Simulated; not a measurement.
**Single-point calculation, with input and output: Al$_{46}$Na$_{2}$O$_{72}$ (part 1 of 2)**

System: Al$_{46}$Na$_{2}$O$_{72}$ (defect cell, 120 atoms in the cell).
Method: DFT, HSE06, PAW, plane waves (unnamed code).

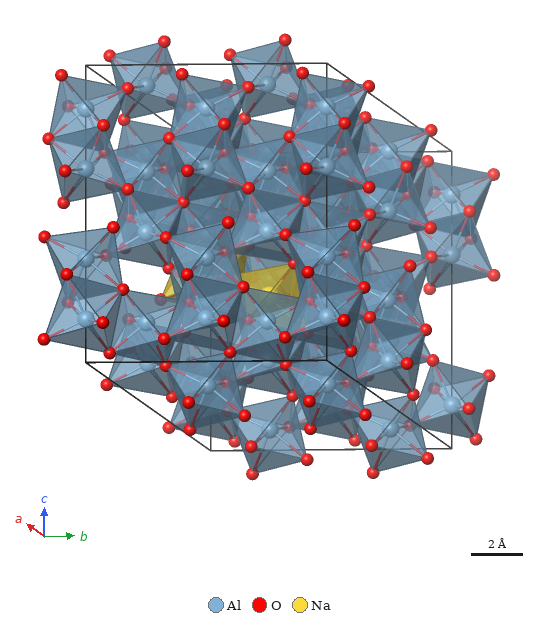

*The structure as given in the input (polyhedral view of the cell of the calculation, seen at an oblique angle; polyhedra are completed across the faces of the cell). An atom can appear more than once, as a periodic image.*

Input:
```yaml
crystal:
  lattice:
    - [9.547862, 0.000000, 0.000000]
    - [-4.773931, 8.268691, 0.000000]
    - [0.000000, 0.000000, 13.013576]
  atoms:
    - { symbol: Al, position: [0.332050, 0.164535, 0.183584] }
    - { symbol: Al, position: [0.333667, 0.665953, 0.182041] }
    - { symbol: Al, position: [0.831035, 0.165036, 0.183420] }
    - { symbol: Al, position: [0.835914, 0.668984, 0.183241] }
    - { symbol: Al, position: [0.167061, 0.333261, 0.018598] }
    - { symbol: Al, position: [0.166301, 0.833078, 0.018247] }
    - { symbol: Al, position: [0.665224, 0.333225, 0.018777] }
    - { symbol: Al, position: [0.665439, 0.831375, 0.018785] }
    - { symbol: Al, position: [0.167773, 0.333503, 0.310223] }
    - { symbol: Al, position: [0.168663, 0.833560, 0.313752] }
    - { symbol: Al, position: [0.669447, 0.334147, 0.309663] }
    - { symbol: Al, position: [0.663475, 0.826422, 0.313420] }
    - { symbol: Al, position: [0.166610, 0.333826, 0.522871] }
    - { symbol: Al, position: [0.171458, 0.841041, 0.520395] }
    - { symbol: Al, position: [0.669706, 0.334409, 0.525336] }
    - { symbol: Al, position: [0.668162, 0.832659, 0.520003] }
    - { symbol: Al, position: [0.994799, 0.998437, 0.350024] }
    - { symbol: Al, position: [0.002015, 0.502246, 0.348319] }
    - { symbol: Al, position: [0.501241, 0.993939, 0.350020] }
    - { symbol: Al, position: [0.998971, 0.001051, 0.146380] }
    - { symbol: Al, position: [0.000524, 0.499365, 0.145397] }
    - { symbol: Al, position: [0.498183, 0.997773, 0.146490] }
    - { symbol: Al, position: [0.500052, 0.498640, 0.154085] }
    - { symbol: Al, position: [0.001445, 0.000940, 0.651511] }
    - { symbol: Al, position: [0.000175, 0.502225, 0.650418] }
    - { symbol: Al, position: [0.500413, 0.997506, 0.650582] }
    - { symbol: Al, position: [0.501191, 0.502181, 0.649994] }
    - { symbol: Al, position: [0.000574, 0.000582, 0.853617] }
    - { symbol: Al, position: [0.000147, 0.500728, 0.853404] }
    - { symbol: Al, position: [0.498938, 0.999985, 0.853140] }
    - { symbol: Al, position: [0.499586, 0.499978, 0.852918] }
    - { symbol: Al, position: [0.333885, 0.167393, 0.679367] }
    - { symbol: Al, position: [0.331228, 0.665580, 0.687296] }
    - { symbol: Al, position: [0.834928, 0.167294, 0.688531] }
    - { symbol: Al, position: [0.833947, 0.669200, 0.687464] }
    - { symbol: Al, position: [0.330046, 0.668063, 0.483266] }
    - { symbol: Al, position: [0.832432, 0.163572, 0.485878] }
    - { symbol: Al, position: [0.841324, 0.671980, 0.484095] }
    - { symbol: Al, position: [0.333290, 0.167202, 0.980810] }
    - { symbol: Al, position: [0.333317, 0.666207, 0.980109] }
    - { symbol: Al, position: [0.832781, 0.166202, 0.980404] }
    - { symbol: Al, position: [0.832608, 0.666920, 0.980566] }
    - { symbol: Al, position: [0.167260, 0.333288, 0.815032] }
    - { symbol: Al, position: [0.167483, 0.835357, 0.814905] }
    - { symbol: Al, position: [0.665493, 0.333510, 0.814979] }
    - { symbol: Al, position: [0.666605, 0.833642, 0.815615] }
    - { symbol: O, position: [0.153101, 0.000994, 0.251149] }
    - { symbol: O, position: [0.151336, 0.499071, 0.247609] }
    - { symbol: O, position: [0.651866, 0.997925, 0.248504] }
    - { symbol: O, position: [0.662336, 0.496249, 0.240272] }
    - { symbol: O, position: [0.332398, 0.012936, 0.082918] }
    - { symbol: O, position: [0.333268, 0.512878, 0.082332] }
    - { symbol: O, position: [0.831075, 0.012736, 0.081898] }
    - { symbol: O, position: [0.835810, 0.513933, 0.080341] }
    - { symbol: O, position: [0.996773, 0.152755, 0.245207] }
    - { symbol: O, position: [0.001828, 0.654276, 0.248636] }
    - { symbol: O, position: [0.498533, 0.150146, 0.250301] }
    - { symbol: O, position: [0.503418, 0.661542, 0.241008] }
    - { symbol: O, position: [0.337443, 0.338067, 0.243477] }
    - { symbol: O, position: [0.345942, 0.844056, 0.245761] }
    - { symbol: O, position: [0.848409, 0.347375, 0.247779] }
    - { symbol: O, position: [0.847943, 0.847870, 0.248848] }
    - { symbol: O, position: [0.178028, 0.163714, 0.080521] }
    - { symbol: O, position: [0.179769, 0.665904, 0.081674] }
    - { symbol: O, position: [0.679281, 0.166562, 0.083332] }
    - { symbol: O, position: [0.680783, 0.666034, 0.082423] }
    - { symbol: O, position: [0.175675, 0.005690, 0.592428] }
    - { symbol: O, position: [0.178158, 0.514491, 0.588638] }
    - { symbol: O, position: [0.680713, 0.012218, 0.584983] }
    - { symbol: O, position: [0.683466, 0.517936, 0.584769] }
    - { symbol: O, position: [0.135748, 0.185435, 0.413161] }
    - { symbol: O, position: [0.161043, 0.675021, 0.418169] }
    - { symbol: O, position: [0.670363, 0.174183, 0.414070] }
    - { symbol: O, position: [0.694178, 0.706020, 0.419955] }
    - { symbol: O, position: [0.999180, 0.333339, 0.418312] }
    - { symbol: O, position: [0.019506, 0.839901, 0.418018] }
    - { symbol: O, position: [0.552177, 0.334987, 0.418124] }
    - { symbol: O, position: [0.512519, 0.826154, 0.415718] }
    - { symbol: O, position: [0.013615, 0.180761, 0.916789] }
    - { symbol: O, position: [0.013373, 0.680674, 0.917387] }
    - { symbol: O, position: [0.513655, 0.180669, 0.917057] }
    - { symbol: O, position: [0.514031, 0.680511, 0.916641] }
    - { symbol: O, position: [0.000293, 0.348017, 0.752000] }
    - { symbol: O, position: [0.997838, 0.845993, 0.754591] }
    - { symbol: O, position: [0.500267, 0.347963, 0.750570] }
    - { symbol: O, position: [0.499963, 0.846135, 0.750466] }
    - { symbol: O, position: [0.485182, 0.318406, 0.082640] }
    - { symbol: O, position: [0.485215, 0.820912, 0.079219] }
    - { symbol: O, position: [0.985313, 0.318768, 0.081755] }
    - { symbol: O, position: [0.986853, 0.820435, 0.083184] }
    - { symbol: O, position: [0.499520, 0.170386, 0.593149] }
    - { symbol: O, position: [0.485930, 0.665492, 0.582334] }
    - { symbol: O, position: [0.985165, 0.167248, 0.586088] }
    - { symbol: O, position: [0.988490, 0.669441, 0.585244] }
    - { symbol: O, position: [0.331866, 0.328701, 0.590055] }
    - { symbol: O, position: [0.333899, 0.818715, 0.585085] }
    - { symbol: O, position: [0.834566, 0.319623, 0.586483] }
    - { symbol: O, position: [0.835686, 0.823425, 0.587784] }
    - { symbol: O, position: [0.284934, 0.481627, 0.419913] }
    - { symbol: O, position: [0.319937, 0.959197, 0.414007] }
    - { symbol: O, position: [0.830166, 0.492228, 0.419703] }
    - { symbol: O, position: [0.816511, 0.989689, 0.414553] }
    - { symbol: O, position: [0.319423, 0.333401, 0.916698] }
    - { symbol: O, position: [0.318965, 0.833032, 0.916458] }
    - { symbol: O, position: [0.819009, 0.333448, 0.916927] }
    - { symbol: O, position: [0.819182, 0.833761, 0.917318] }
    - { symbol: O, position: [0.348543, 0.000770, 0.751493] }
    - { symbol: O, position: [0.347996, 0.502960, 0.753091] }
    - { symbol: O, position: [0.847108, 0.000675, 0.752193] }
    - { symbol: O, position: [0.846577, 0.500396, 0.750774] }
    - { symbol: O, position: [0.153470, 0.153554, 0.751403] }
    - { symbol: O, position: [0.152069, 0.654116, 0.752021] }
    - { symbol: O, position: [0.655495, 0.153011, 0.753086] }
    - { symbol: O, position: [0.652805, 0.653977, 0.751003] }
    - { symbol: O, position: [0.166461, 0.486189, 0.916899] }
    - { symbol: O, position: [0.167124, 0.986359, 0.917211] }
    - { symbol: O, position: [0.666356, 0.486380, 0.916602] }
    - { symbol: O, position: [0.665914, 0.986323, 0.916384] }
    - { symbol: Na, position: [0.495423, 0.500524, 0.365907] }
    - { symbol: Na, position: [0.328070, 0.166611, 0.465879] }
  symmetry: { detect: false }
kpoints:
  mp_grid: { grid: [1, 1, 1], shift: [0.25, 0.25, 0.25] }
hamiltonian:
  xc: hse06
scf:
  occupations: { method: fermi_dirac, width: 0.01 }
output:
  forces: true
  eigenvalues: true
  populations: true
  eigenstates: { kpoints: [[0.25, 0.25, 0.25]], e_range: [-6.0, 6.0], localisation: true }
  write_density: true
  write_potential: true
  elf: true
  volumetric_format: npy
```

Run as:
```bash
dft run in.yaml --threads 4 --pin off --max-ram 42750MiB --runs-dir r --events-out ev --progress --plain --backend cuda --devices 0, --max-vram 37GiB
```

What the program printed:
```
Pseudopotentials: kind: paw
Functional definition: HSE06
  parameter a = 0.25
  parameter omega = 0.11/bohr
  exchange = pbe_x - a*pbe_x_sr(omega) + a*exact_x_sr(omega)
  correlation = pbe_c
Crystal: 120 atoms, lattice volume = 1027.400 Å³
Basis set: ecut = 420 eV, 20023 PW (Γ), exchange–correlation on 128×128×180 points (8 copies of the dense FFT grid, shifted against one another)
Bands: 414, of which v1, the nominal top of the filled ones, is band 294 counted from 1 (293 counted from 0)
Symmetry: 1 space group operations
k-points: 1
Non-local potential: Al, projectors of the file, l = 0: 2, l = 1: 2, l = 2: 1
Non-local potential: O, projectors of the file, l = 0: 2, l = 1: 2, l = 2: 1
Non-local potential: Na, projectors of the file, l = 0: 3, l = 1: 2, l = 2: 1
PAW form: soft (Blöchl's): semilocal exchange-correlation on the pseudo side does not see the compensation charge
PAW frozen core: Al, regenerated for the run's functional, and the local potential with it (the file was generated under x = pbe(κ = 0.804, μ = 0.2195149727645171), c = pbe(β = 0.06672455060314922))
PAW frozen core: O, regenerated for the run's functional, and the local potential with it (the file was generated under x = pbe(κ = 0.804, μ = 0.2195149727645171), c = pbe(β = 0.06672455060314922))
PAW frozen core: Na, regenerated for the run's functional, and the local potential with it (the file was generated under x = pbe(κ = 0.804, μ = 0.2195149727645171), c = pbe(β = 0.06672455060314922))
PAW one-centre angular grid: Al, 110 points (default); XC on 64 Gauss nodes
PAW one-centre angular grid: O, 110 points (default); XC on 96 Gauss nodes
PAW one-centre angular grid: Na, 110 points (default); XC on 96 Gauss nodes
Initial density: superposition of atomic densities (neutral atoms: chi_scale 0, normalization atom), corrected by the library's trained network
Initial wavefunctions: pseudopotential atomic-orbital guess
Functional: x = pbe(κ = 0.804, μ = 0.2195149727645171), c = pbe(β = 0.06672455060314922), warm-up for x = pbe(κ = 0.804, μ = 0.2195149727645171) + 0.25 (exact − pbe) at short range (hse, ω = 0.20786987370883472 Å⁻¹), c = pbe(β = 0.06672455060314922); HSE06 as pw.x's `hse` composes it (authors' and Libxc's form: `xc: wpbeh`)
SCF iter   1: F=—  HF=-68717.358427 eV  |F-HF|=—  |Δ(HF+E_count)|=         —  Δρ=2.86e-2  dr2=1.73e1  ethr=1.77e-3  ⟨swp⟩=13.0  Hψ=2491  notcnv=0
preconditioner: auto → none  [insulator: Δε(μ)=0.305 eV  Ē_g=17.670 eV  σ=0.010 eV  W_gap=1.00  n_scr=286 (ndim 8)  ℏωp=28.0 eV  f_vac=0.001  D(μ)=0.00/eV (n_scr^D=0)]
SCF iter   2: F=—  HF=-68716.055949 eV  |F-HF|=—  |Δ(HF+E_count)|=    1.30e0  Δρ=3.35e-2  dr2=1.61e1  ethr=1.77e-3  ⟨swp⟩=10.0  Hψ=1179  notcnv=0
SCF iter   3: F=—  HF=-68715.428187 eV  |F-HF|=—  |Δ(HF+E_count)|=   6.28e-1  Δρ=2.22e-2  dr2=7.77e0  ethr=1.77e-3  ⟨swp⟩=4.0  Hψ=872  notcnv=0
SCF iter   4: F=—  HF=-68715.142126 eV  |F-HF|=—  |Δ(HF+E_count)|=   2.86e-1  Δρ=9.73e-3  dr2=1.72e0  ethr=1.32e-3  ⟨swp⟩=16.0  Hψ=844  notcnv=0
SCF iter   5: F=—  HF=-68715.008707 eV  |F-HF|=—  |Δ(HF+E_count)|=   1.33e-1  Δρ=5.31e-3  dr2=3.55e-1  ethr=2.93e-4  ⟨swp⟩=12.0  Hψ=1020  notcnv=0  defer=9
SCF iter   6: F=—  HF=-68714.990968 eV  |F-HF|=—  |Δ(HF+E_count)|=   1.77e-2  Δρ=2.64e-3  dr2=1.37e-1  ethr=6.04e-5  ⟨swp⟩=11.0  Hψ=1144  notcnv=0  defer=10
SCF iter   7: F=—  HF=-68714.984703 eV  |F-HF|=—  |Δ(HF+E_count)|=   6.26e-3  Δρ=1.87e-3  dr2=5.26e-2  ethr=2.33e-5  ⟨swp⟩=7.0  Hψ=1050  notcnv=0  defer=13
SCF iter   8: F=—  HF=-68714.983441 eV  |F-HF|=—  |Δ(HF+E_count)|=   1.26e-3  Δρ=1.20e-3  dr2=2.38e-2  ethr=8.95e-6  ⟨swp⟩=7.0  Hψ=940  notcnv=0  defer=7
SCF iter   9: F=—  HF=-68714.982492 eV  |F-HF|=—  |Δ(HF+E_count)|=   9.49e-4  Δρ=9.24e-4  dr2=1.51e-2  ethr=4.05e-6  ⟨swp⟩=10.0  Hψ=1025  notcnv=0  defer=12
SCF iter  10: F=—  HF=-68714.982262 eV  |F-HF|=—  |Δ(HF+E_count)|=   2.30e-4  Δρ=6.09e-4  dr2=6.41e-3  ethr=2.56e-6  ⟨swp⟩=7.0  Hψ=863  notcnv=0  defer=10
SCF iter  11: F=—  HF=-68714.982145 eV  |F-HF|=—  |Δ(HF+E_count)|=   1.17e-4  Δρ=2.82e-4  dr2=1.49e-3  ethr=1.09e-6  ⟨swp⟩=9.0  Hψ=930  notcnv=0  defer=13
SCF iter  12: F=—  HF=-68714.982119 eV  |F-HF|=—  |Δ(HF+E_count)|=   2.60e-5  Δρ=1.13e-4  dr2=2.51e-4  ethr=2.54e-7  ⟨swp⟩=5.0  Hψ=759  notcnv=0  defer=10
SCF iter  13: F=—  HF=-68714.982112 eV  |F-HF|=—  |Δ(HF+E_count)|=   7.32e-6  Δρ=4.46e-5  dr2=3.75e-5  ethr=4.28e-8  ⟨swp⟩=6.0  Hψ=765  notcnv=0  defer=8
SCF iter  14: F=—  HF=-68714.982110 eV  |F-HF|=—  |Δ(HF+E_count)|=   1.77e-6  Δρ=1.66e-5  dr2=4.32e-6  ethr=6.38e-9  ⟨swp⟩=5.0  Hψ=747  notcnv=0  defer=7
SCF iter  15: F=—  HF=-68714.982110 eV  |F-HF|=—  |Δ(HF+E_count)|=   2.58e-7  Δρ=8.03e-6  dr2=9.78e-7  ethr=7.34e-10  ⟨swp⟩=5.0  Hψ=738  notcnv=0  defer=5
SCF iter  16: F=—  HF=-68714.982110 eV  |F-HF|=—  |Δ(HF+E_count)|=   4.08e-8  Δρ=5.15e-6  dr2=4.11e-7  ethr=1.66e-10  ⟨swp⟩=6.0  Hψ=748  notcnv=0  defer=4
SCF iter  17: F=—  HF=-68714.982110 eV  |F-HF|=—  |Δ(HF+E_count)|=   1.42e-8  Δρ=2.60e-6  dr2=8.03e-8  ethr=6.99e-11  ⟨swp⟩=6.0  Hψ=740  notcnv=0  defer=3
SCF iter  18: F=—  HF=-68714.982110 eV  |F-HF|=—  |Δ(HF+E_count)|=   1.53e-9  Δρ=1.23e-6  dr2=2.61e-8  ethr=1.37e-11  ⟨swp⟩=6.0  Hψ=747  notcnv=0  defer=3
SCF iter  19: F=—  HF=-68714.982110 eV  |F-HF|=—  |Δ(HF+E_count)|=  1.46e-11  Δρ=5.03e-7  dr2=4.01e-9  ethr=4.44e-12  ⟨swp⟩=5.0  Hψ=729  notcnv=0  defer=4
SCF iter  20: F=—  HF=-68714.982110 eV  |F-HF|=—  |Δ(HF+E_count)|=  5.82e-11  Δρ=3.26e-7  dr2=1.71e-9  ethr=3.70e-12 (applied; sched 1.00e-12)  ⟨swp⟩=20.0  Hψ=777  notcnv=1
Initial density: handed on by an earlier stage of this run
Initial wavefunctions: those handed on with the density
Functional: x = pbe(κ = 0.804, μ = 0.2195149727645171) + 0.25 (exact − pbe) at short range (hse, ω = 0.20786987370883472 Å⁻¹), c = pbe(β = 0.06672455060314922); HSE06 as pw.x's `hse` composes it (authors' and Libxc's form: `xc: wpbeh`)
Exchange kernel: α = 0.2500, screened, ω = 0.2079 Å⁻¹, Wigner–Seitz truncation, v(0) = 896.8962 eV·Å³, q-mesh 1×1×1, nearest image of the exchange supercell L = 9.55 Å, pair-density grid 48×48×64, without the augmentation charges, whose exchange is taken in its separable form (sized by the pseudopotential files, 60×60×90 at the most)
Frozen-core exchange: fock
preconditioner: auto → none  [insulator: Δε(μ)=0.419 eV  Ē_g=20.284 eV  σ=0.010 eV  W_gap=1.00  n_scr=286 (ndim 8)  ℏωp=28.0 eV  f_vac=0.001  D(μ)=0.00/eV (n_scr^D=0)]
hybrid outer 1: dexx = +1.838e-1 eV, tail = 1.10e-1 eV
preconditioner: auto → none  [insulator: Δε(μ)=0.379 eV  Ē_g=20.281 eV  σ=0.010 eV  W_gap=1.00  n_scr=286 (ndim 8)  ℏωp=28.0 eV  f_vac=0.001  D(μ)=0.00/eV (n_scr^D=0)]
hybrid outer 2: dexx = +9.184e-3 eV, tail = 2.01e-2 eV, Δε = 4.59e-2 eV (about 3.25e-2 eV left of the loop's levels), ΔF = 1.13e-1 eV/Å (tail 2.97e-1)
preconditioner: auto → none  [insulator: Δε(μ)=0.359 eV  Ē_g=20.281 eV  σ=0.010 eV  W_gap=1.00  n_scr=286 (ndim 8)  ℏωp=28.0 eV  f_vac=0.001  D(μ)=0.00/eV (n_scr^D=0)]
hybrid outer 3: dexx = +9.940e-3 eV, tail = inf eV, Δε = 3.72e-2 eV (about 1.59e-2 eV left of the loop's levels), ΔF = 7.24e-2 eV/Å (tail inf)
preconditioner: auto → none  [insulator: Δε(μ)=0.347 eV  Ē_g=20.280 eV  σ=0.010 eV  W_gap=1.00  n_scr=286 (ndim 8)  ℏωp=28.0 eV  f_vac=0.001  D(μ)=0.00/eV (n_scr^D=0)]
Mixer restart at iter 9: flushing history
hybrid outer 4: dexx = +1.995e-2 eV, tail = 2.67e-3 eV, Δε = 3.06e-2 eV (about 5.10e-2 eV left of the loop's levels), ΔF = 7.86e-2 eV/Å (tail 1.31e-1)
preconditioner: auto → none  [insulator: Δε(μ)=0.335 eV  Ē_g=20.281 eV  σ=0.010 eV  W_gap=1.00  n_scr=286 (ndim 8)  ℏωp=28.0 eV  f_vac=0.001  D(μ)=0.00/eV (n_scr^D=0)]
SCF iter   2: F=—  HF=-68727.623846 eV  |F-HF|=—  |Δ(HF+E_count)|=   4.27e-7  Δρ=1.68e-5  dr2=6.35e-6  ethr=1.17e-10  ⟨swp⟩=7.0  Hψ=916  notcnv=0  defer=4
SCF iter   3: F=—  HF=-68727.623846 eV  |F-HF|=—  |Δ(HF+E_count)|=   4.83e-7  Δρ=8.51e-6  dr2=1.72e-6  ethr=1.17e-10  ⟨swp⟩=5.0  Hψ=850  notcnv=0  defer=4
SCF iter   4: F=—  HF=-68727.623846 eV  |F-HF|=—  |Δ(HF+E_count)|=   1.01e-7  Δρ=4.40e-6  dr2=2.86e-7  ethr=1.17e-10  ⟨swp⟩=5.0  Hψ=727  notcnv=0  defer=4
SCF iter   5: F=—  HF=-68727.623846 eV  |F-HF|=—  |Δ(HF+E_count)|=   2.53e-8  Δρ=2.93e-6  dr2=1.54e-7  ethr=3.57e-11  ⟨swp⟩=5.0  Hψ=752  notcnv=0  defer=8
SCF iter   6: F=—  HF=-68727.623846 eV  |F-HF|=—  |Δ(HF+E_count)|=   1.69e-8  Δρ=1.60e-6  dr2=3.07e-8  ethr=1.94e-11  ⟨swp⟩=6.0  Hψ=753  notcnv=0  defer=6
SCF iter   7: F=—  HF=-68727.623846 eV  |F-HF|=—  |Δ(HF+E_count)|=   1.06e-8  Δρ=1.10e-6  dr2=1.08e-8  ethr=4.39e-12 (applied; sched 3.37e-12)  ⟨swp⟩=5.0  Hψ=743  notcnv=0  defer=8
SCF iter   8: F=—  HF=-68727.623846 eV  |F-HF|=—  |Δ(HF+E_count)|=   8.29e-9  Δρ=1.09e-6  dr2=1.47e-8  ethr=4.19e-12 (applied; sched 1.00e-12)  ⟨swp⟩=10.0  Hψ=723  notcnv=0
SCF iter   9: F=—  HF=-68727.623846 eV  |F-HF|=—  |Δ(HF+E_count)|=   1.17e-8  Δρ=1.70e-6  dr2=5.79e-8  ethr=4.21e-12 (applied; sched 1.00e-12)  ⟨swp⟩=11.0  Hψ=721  notcnv=0  recentre
SCF iter  10: F=—  HF=-68727.623846 eV  |F-HF|=—  |Δ(HF+E_count)|=   8.66e-9  Δρ=1.63e-6  dr2=5.42e-8  ethr=4.20e-12 (applied; sched 1.00e-12)  ⟨swp⟩=10.0  Hψ=727  notcnv=0
SCF iter  11: F=—  HF=-68727.623846 eV  |F-HF|=—  |Δ(HF+E_count)|=   3.75e-9  Δρ=8.28e-7  dr2=1.12e-8  ethr=4.17e-12 (applied; sched 1.00e-12)  ⟨swp⟩=3.0  Hψ=712  notcnv=0
```

Time and hardware: the HSE06 single point behind this (120 atoms in its input) needed 93 s of wall time on one NVIDIA H100 GPU, with 4 threads of AMD EPYC 7R13. The host was shared, so the time is rough. The unnamed code was a development build.
